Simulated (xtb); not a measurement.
# C3H5F3 (1,2,2-trifluoropropane), step by step, part 3 of 3

xtb 6.7.1 later snapshot. The steps go on from the part before.

## (4) C4H9ClF3Si: a geometry optimisation at GFN2-xTB (run 3)

Input file mol.coord:

```
$coord
     -2.026410015220     -0.740073442187     -1.041749320722  c
     -0.104936491700     -0.542786034776      0.954935302557  c
     -1.185670862374      0.404155726274      3.088814042485  f
      0.810257870456     -2.908156224970      1.501066152574  f
      2.186545407021      1.015104182365      0.164840809851  c
      1.459756739490      3.409576154879     -0.557790460206  f
     -3.639102289976     -1.834413840958     -0.416249973471  h
     -1.307180252187     -1.453445054233     -2.820737494445  h
     -2.870550675090      1.255666318030     -1.394372215578  h
      3.219847651966      0.145452219812     -1.313869882669  h
      3.457386225832      1.248863303981      1.835169731408  h
      7.390699976150     -3.525662030714     -3.185662506372  c
      6.617253970602     -1.704155019188     -6.105270471657  si
      6.242483485566      2.075750764334     -5.220349522017  cl
      7.543314257975     -5.536444010884     -3.630258371712  h
      5.900650926883     -3.270775771025     -1.776002406446  h
      9.177379335200     -2.892301422785     -2.374214108457  h
      4.174045961335     -2.533140075538     -7.238652612163  h
$end
```

The run is started by

```
xtb mol.coord --gfn2 --uhf 1 -o tight > xtb.out 2> xtb.err
```

The program printed:

```text
* xtb version 6.7.1
   ID    Z sym.   atoms
    1    6 c      1, 2, 5, 12
    2    9 f      3, 4, 6
    3    1 h      7-11, 15-18
    4   14 si     13
    5   17 cl     14

           -------------------------------------------------
          |                Calculation Setup                |
           -------------------------------------------------

          program call               : xtb mol.coord --gfn2 --uhf 1 -o tight
          coordinate file            : mol.coord
          omp threads                :                     1

molecular fragmentation (1/2 indicates fragments):
111111111112222222
# atoms in fragment 1/2:    11     7
 fragment masses (1/2) :       98.07       79.58
CMA distance (Bohr)    :   8.695
constraining FC (au)   :  0.0500

           -------------------------------------------------
          |                 G F N 2 - x T B                 |
           -------------------------------------------------

      * Hamiltonian:
        H0-scaling (s, p, d)           1.850000    2.230000    2.230000
        zeta-weighting                 0.500000
      * Dispersion:
        s8                             2.700000
        a1                             0.520000
        a2                             5.000000
        s9                             5.000000
      * Repulsion:
        kExp                           1.500000    1.000000
        rExp                           1.000000
      * Coulomb:
        alpha                          2.000000
        third order                    shell-resolved
        anisotropic                    true
        a3                             3.000000
        a5                             4.000000
        cn-shift                       1.200000
        cn-exp                         4.000000
        max-rad                        5.000000

          ...................................................
          :                      SETUP                      :
          :.................................................:
          :  # basis functions                  57          :
          :  # atomic orbitals                  55          :
          :  # shells                           29          :
          :  # electrons                        57          :
          :  max. iterations                   250          :
          :  Hamiltonian                  GFN2-xTB          :
          :  restarted?                      false          :
          :  GBSA solvation                  false          :
          :  PC potential                    false          :
          :  electronic temp.          300.0000000     K    :
          :  accuracy                    1.0000000          :
          :  -> integral cutoff          0.2500000E+02      :
          :  -> integral neglect         0.1000000E-07      :
          :  -> SCF convergence          0.1000000E-05 Eh   :
          :  -> wf. convergence          0.1000000E-03 e    :
          :  Broyden damping             0.4000000          :
          :  net charge                          0          :
          :  unpaired electrons                  1          :
          ...................................................

 iter      E             dE          RMSdq      gap      omega  full diag
   1    -33.7444049 -0.337444E+02  0.462E+00    3.10       0.0  T
   2    -33.8194276 -0.750227E-01  0.224E+00    3.18       1.0  T
   3    -33.8217745 -0.234693E-02  0.125E+00    3.25       1.0  T
[... 11 lines of this table left out ...]
  15    -33.8233815 -0.129477E-08  0.267E-04    3.30      88.1  T

   *** convergence criteria satisfied after 15 iterations ***

         #    Occupation            Energy/Eh            Energy/eV
      -------------------------------------------------------------
         1        2.0000           -1.0551361             -28.7117
       ...           ...                  ...                  ...
        23        2.0000           -0.4766086             -12.9692
        24        2.0000           -0.4640167             -12.6265
        25        2.0000           -0.4519274             -12.2976
[... 8 lines of this table left out ...]
        34                         -0.0481370              -1.3099
       ...                                ...                  ...
        55                          0.6811058              18.5338
      -------------------------------------------------------------
                  HL-Gap            0.1212664 Eh            3.2998 eV
             Fermi-level           -0.3063044 Eh           -8.3350 eV

 SCC (total)                   0 d,  0 h,  0 min,  0.013 sec
 SCC setup                      ...        0 min,  0.000 sec (  0.585%)
 Dispersion                     ...        0 min,  0.000 sec (  0.490%)
 classical contributions        ...        0 min,  0.000 sec (  0.091%)
 integral evaluation            ...        0 min,  0.001 sec ( 11.042%)
 iterations                     ...        0 min,  0.008 sec ( 62.793%)
 molecular gradient             ...        0 min,  0.003 sec ( 23.586%)
 printout                       ...        0 min,  0.000 sec (  1.325%)

[... 3 lines left out ...]
         :: total energy             -33.607809287992 Eh    ::
[... 33 lines left out ...]
          :   grad. convergence          0.8000000E-03 Eh/α :
[... 43 lines left out ...]
 * total energy  :   -33.6149011 Eh     change       -0.7091828E-02 Eh
[... 33 lines left out ...]
 * total energy  :   -33.6161807 Eh     change       -0.1625429E-03 Eh
[... 33 lines left out ...]
 * total energy  :   -33.6166760 Eh     change       -0.2423399E-03 Eh
[... 33 lines left out ...]
 * total energy  :   -33.6172807 Eh     change       -0.3267606E-03 Eh
[... 33 lines left out ...]
 * total energy  :   -33.6177845 Eh     change       -0.2200408E-03 Eh
[... 33 lines left out ...]
 * total energy  :   -33.6181853 Eh     change       -0.1566592E-03 Eh
[... 35 lines left out ...]
 * total energy  :   -33.6186981 Eh     change       -0.2800559E-03 Eh
[... 33 lines left out ...]
 * total energy  :   -33.6191098 Eh     change       -0.2052085E-03 Eh
[... 33 lines left out ...]
 * total energy  :   -33.6195168 Eh     change       -0.1911546E-03 Eh
[... 33 lines left out ...]
 * total energy  :   -33.6196398 Eh     change       -0.1876463E-03 Eh
[... 46 lines left out ...]
 * total energy  :   -33.6198254 Eh     change       -0.8963567E-04 Eh
[... 35 lines left out ...]
 * total energy  :   -33.6199156 Eh     change       -0.4577250E-04 Eh
[... 35 lines left out ...]
 * total energy  :   -33.6200444 Eh     change       -0.8808690E-04 Eh
[... 33 lines left out ...]
 * total energy  :   -33.6201502 Eh     change       -0.3784927E-04 Eh
[... 33 lines left out ...]
 * total energy  :   -33.6202057 Eh     change       -0.2299302E-04 Eh
[... 36 lines left out ...]
 * total energy  :   -33.6202474 Eh     change       -0.2159074E-04 Eh
[... 36 lines left out ...]
 * total energy  :   -33.6202865 Eh     change       -0.1611268E-04 Eh
[... 37 lines left out ...]
 * total energy  :   -33.6203383 Eh     change       -0.2867752E-04 Eh
[... 35 lines left out ...]
 * total energy  :   -33.6203929 Eh     change       -0.3238323E-04 Eh
[... 35 lines left out ...]
 * total energy  :   -33.6204710 Eh     change       -0.4278045E-04 Eh
[... 33 lines left out ...]
 * total energy  :   -33.6204779 Eh     change        0.2862705E-04 Eh
[... 45 lines left out ...]
 * total energy  :   -33.6205530 Eh     change       -0.1250335E-04 Eh
[... 37 lines left out ...]
 * total energy  :   -33.6205757 Eh     change       -0.1091995E-04 Eh
[... 35 lines left out ...]
 * total energy  :   -33.6205935 Eh     change       -0.7670710E-05 Eh
[... 34 lines left out ...]
 * total energy  :   -33.6206000 Eh     change       -0.3149298E-05 Eh
[... 34 lines left out ...]
 * total energy  :   -33.6206060 Eh     change       -0.2552513E-05 Eh
[... 31 lines left out ...]
 * total energy  :   -33.6206086 Eh     change       -0.1099714E-05 Eh
[... 32 lines left out ...]
 * total energy  :   -33.6206112 Eh     change       -0.1395424E-05 Eh
[... 33 lines left out ...]
 * total energy  :   -33.6206130 Eh     change       -0.6245007E-06 Eh
[... 7 lines left out ...]
 total energy gain   :        -0.0128037 Eh       -8.0345 kcal/mol
[... 61 lines left out ...]
          |                Final Singlepoint                |
[... 19 lines left out ...]
          :  -> wf. convergence          0.1000000E-03 e    :
[... 39 lines left out ...]
         :: total energy             -33.620613004642 Eh    ::
[... 13 lines left out ...]
           -------------------------------------------------
          |                Property Printout                |
           -------------------------------------------------

    * Orbital Energies and Occupations

         #    Occupation            Energy/Eh            Energy/eV
      -------------------------------------------------------------
         1        2.0000           -1.0571027             -28.7652
       ...           ...                  ...                  ...
        17        2.0000           -0.5116917             -13.9238
        18        2.0000           -0.5066213             -13.7859
        19        2.0000           -0.4998958             -13.6029
[... 20 lines of this table left out ...]
        40                          0.0365203               0.9938
       ...                                ...                  ...
        55                          0.7470635              20.3286
      -------------------------------------------------------------
                  HL-Gap            0.1184991 Eh            3.2245 eV
             Fermi-level           -0.3024327 Eh           -8.2296 eV

     #   Z          covCN         q      C6AA      α(0)
     1   6          3.755    -0.131    23.071     6.849
     2   6          3.518     0.328    16.802     6.048
     3   9          0.788    -0.228    11.528     4.011
[... 14 lines of this table left out ...]
    18   1          0.920    -0.041     3.882     3.081

 Mol. C6AA /au·bohr⁶  :       4215.282268
 Mol. C8AA /au·bohr⁸  :     131049.970207
 Mol. α(0) /au        :        105.134420

Wiberg/Mayer (AO) data.
largest (>0.10) Wiberg bond orders for each atom

 ---------------------------------------------------------------------------
     #   Z sym  total        # sym  WBO       # sym  WBO       # sym  WBO
 ---------------------------------------------------------------------------
     1   6      3.980 --     2      0.993     7      0.979     9      0.977
                             8      0.976
     2   6      3.847 --     1      0.993     5      0.963     3      0.938
                             4      0.922
     3   9      1.042 --     2      0.938
     4   9      1.029 --     2      0.922
     5   6      3.902 --    11      0.966     2      0.963    10      0.960
                             6      0.955
     6   9      1.015 --     5      0.955
     7   1      0.994 --     1      0.979
     8   1      0.994 --     1      0.976
     9   1      0.993 --     1      0.977
    10   1      0.992 --     5      0.960
    11   1      0.993 --     5      0.966
    12   6      3.986 --    15      0.993    17      0.982    16      0.979
                            13      0.923
    13  14      2.879 --    14      1.030    12      0.923    18      0.885
    14  17      1.145 --    13      1.030
    15   1      0.999 --    12      0.993
    16   1      0.998 --    12      0.979
    17   1      0.998 --    12      0.982
    18   1      0.996 --    13      0.885
 ---------------------------------------------------------------------------

Topologies differ in total number of bonds
Writing topology from bond orders to xtbtopo.mol

molecular dipole:
                 x           y           z       tot (Debye)
 q only:        0.440      -0.712      -0.943
   full:        0.522      -0.638      -0.558       2.530
molecular quadrupole (traceless):
                xx          xy          yy          xz          yz          zz
 q only:        4.308      -5.505      -6.031      -1.697       9.014       1.723
  q+dip:        7.805      -2.478      -5.758       3.095       5.930      -2.048
   full:        7.269      -3.553      -4.862       3.090       5.902      -2.407

           -------------------------------------------------
          |                Geometry Summary                 |
           -------------------------------------------------

      molecular mass/u    :      177.6480561
   center of mass at/Å    :        1.3890999      -0.2739135      -1.0336589
  moments of inertia/u·Å² :        0.3198634E+03   0.8999489E+03   0.1022089E+04
rotational constants/cm⁻¹ :        0.5270260E-01   0.1873177E-01   0.1649331E-01

 * 16 selected distances

     #   Z          #   Z                                           value/Å
     1   6          2   6                                         1.5129326
     2   6          3   9                                         1.3637975
     2   6          4   9                                         1.3709482
     2   6          5   6                                         1.5327896
     5   6          6   9                                         1.3645040
     1   6          7   1                                         1.0871740
     1   6          8   1                                         1.0864911
     1   6          9   1                                         1.0863942
     5   6         10   1                                         1.0945536
     5   6         11   1                                         1.0944079
    12   6         13  14                                         1.8934758
    13  14         14  17                                         2.0526229 (max)
    12   6         15   1                                         1.0850789 (min)
    12   6         16   1                                         1.0883039
    12   6         17   1                                         1.0868899
    13  14         18   1                                         1.4569368

 * 6 distinct bonds (by element types)

   Z      Z             #   av. dist./Å        max./Å        min./Å
   1 H    6 C           8     1.0886617     1.0945536     1.0850789
   6 C    6 C           2     1.5228611     1.5327896     1.5129326
   6 C    9 F           3     1.3664166     1.3709482     1.3637975
   1 H   14 Si          1     1.4569368     1.4569368     1.4569368
   6 C   14 Si          1     1.8934758     1.8934758     1.8934758
  14 Si  17 Cl          1     2.0526229     2.0526229     2.0526229

optimized geometry written to: xtbopt.coord

           -------------------------------------------------
          | TOTAL ENERGY              -33.620613004642 Eh   |
          | GRADIENT NORM               0.000125020302 Eh/α |
          | HOMO-LUMO GAP               3.224523949827 eV   |
           -------------------------------------------------

------------------------------------------------------------------------
------------------------------------------------------------------------
 total:
 * wall-time:     0 d,  0 h,  0 min,  0.534 sec
 *  cpu-time:     0 d,  0 h,  0 min,  0.534 sec
 * ratio c/w:     1.000 speedup
 SCF:
 * wall-time:     0 d,  0 h,  0 min,  0.013 sec
 *  cpu-time:     0 d,  0 h,  0 min,  0.013 sec
 * ratio c/w:     1.000 speedup
 ANC optimizer:
 * wall-time:     0 d,  0 h,  0 min,  0.514 sec
 *  cpu-time:     0 d,  0 h,  0 min,  0.514 sec
 * ratio c/w:     1.000 speedup
```

Standard error:

```text
normal termination of xtb
```

Wall time 0.55 s (1 thread of Arm Neoverse V2, shared host).

Steps, from the record of the run:

```tsv
step	energy from the first frame kept (eV)
0	0.0000
3	-0.2278
6	-0.2488
9	-0.2714
12	-0.2887
15	-0.3075
18	-0.3168
21	-0.3270
24	-0.3305
27	-0.3358
30	-0.3379
33	-0.3395
36	-0.3415
39	-0.3445
42	-0.3464
45	-0.3474
48	-0.3480
51	-0.3482
54	-0.3483
57	-0.3484
```

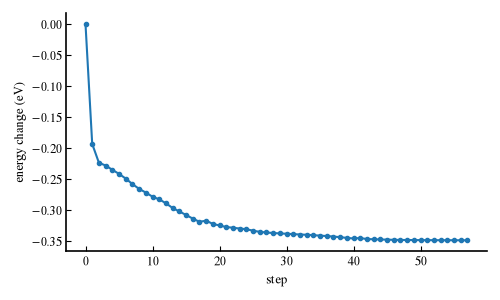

Energy along the run.

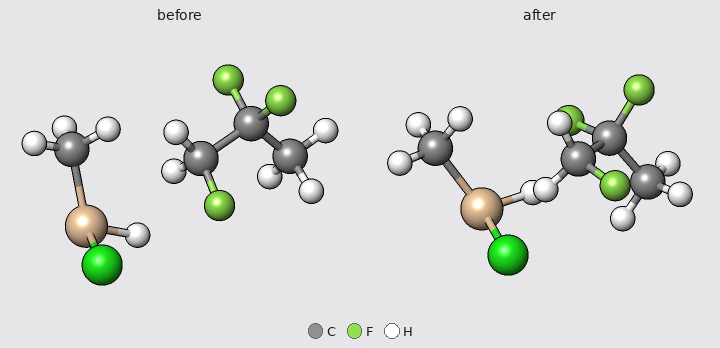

Before and after, at one scale.

After the run. Bond lengths: C1–C2 1.513 Å, C2–F3 1.364 Å, C2–F4 1.371 Å, C2–C5 1.533 Å, C5–F6 1.364 Å, C12–Si13 1.893 Å, Si13–Cl14 2.053 Å, C1–H7 1.087 Å, C1–H8 1.086 Å, C1–H9 1.086 Å, C5–H10 1.095 Å, C5–H11 1.094 Å, C12–H15 1.085 Å, C12–H16 1.088 Å, C12–H17 1.087 Å, Si13–H18 1.457 Å. Some angles: C1–C2–F3 110.5°, C1–C2–F4 110.4°, C1–C2–C5 114.2°, F3–C2–F4 104.1°, F3–C2–C5 109.9°, F4–C2–C5 107.1°, C2–C5–F6 110.4°, C12–Si13–Cl14 109.3°, C2–C1–H7 109.4°, C2–C1–H8 109.2°.

## (5) Summary of results

This closing draws on all 3 parts.

| quantity | value |
| --- | --- |
| run 1, GFN2-xTB: total energy at the end | -23.17578 Eh |
| run 1, GFN2-xTB: dipole moment | 1.80 D |
| run 1, GFN2-xTB: HOMO energy | -12.70 eV |
| run 1, GFN2-xTB: LUMO energy | -0.78 eV |
| run 1, GFN2-xTB: HOMO–LUMO gap | 11.92 eV |
| run 1, GFN2-xTB: dispersion energy | -12.74 kJ/mol |
| run 1, GFN2-xTB: mean polarisability (D4 model) | 42.3 bohr³ |
| CH4ClSi: total energy at the end | -10.43810 Eh |
| CH4ClSi: dipole moment | 1.76 D |
| CH4ClSi: HOMO energy (partly filled) | -8.07 eV |
| CH4ClSi: LUMO energy | -4.78 eV |
| CH4ClSi: dispersion energy | -9.83 kJ/mol |
| CH4ClSi: mean polarisability (D4 model) | 63.0 bohr³ |
| C4H9ClF3Si: total energy at the end | -33.62061 Eh |
| C4H9ClF3Si: dipole moment | 2.53 D |
| C4H9ClF3Si: HOMO energy (partly filled) | -8.24 eV |
| C4H9ClF3Si: LUMO energy | -5.01 eV |
| C4H9ClF3Si: dispersion energy | -33.27 kJ/mol |
| C4H9ClF3Si: mean polarisability (D4 model) | 105.1 bohr³ |

The optimisation (run 1, GFN2-xTB) took 14 steps and changed the energy by -0.199 eV. The optimisation (CH4ClSi) took 5 steps and changed the energy by -0.030 eV. The optimisation (C4H9ClF3Si) took 58 steps and changed the energy by -0.348 eV. Mulliken charges (C4H9ClF3Si) run from -0.30 on Cl14 to +0.41 on Si13.
